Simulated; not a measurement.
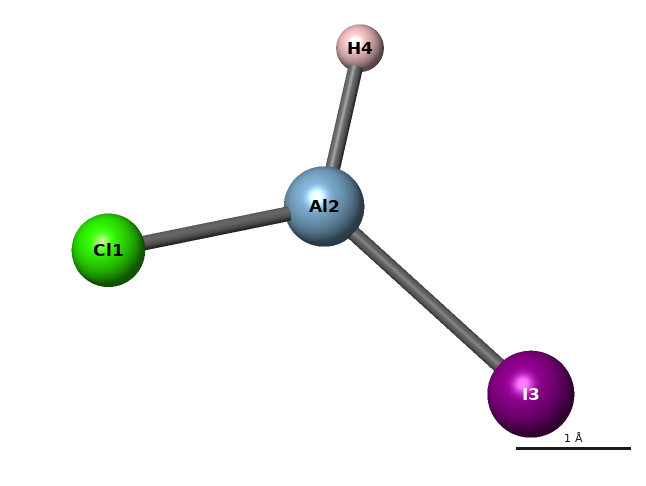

The picture comes from a calculation with the program.

Atoms carry their numbers in the input. Geometry: moved along internal coordinates away from the minimum.

Estimate the angles Cl1–Al2–I3, Cl1–Al2–H4, I3–Al2–H4.

| angle | degrees |
| --- | --- |
| Cl1–Al2–I3 | 122.9 |
| Cl1–Al2–H4 | 120.1 |
| I3–Al2–H4 | 117.0 |

The run behind this (4 atoms in its input) took 0.7 s of wall time on 2 threads (processor not recorded). The program was a development build.
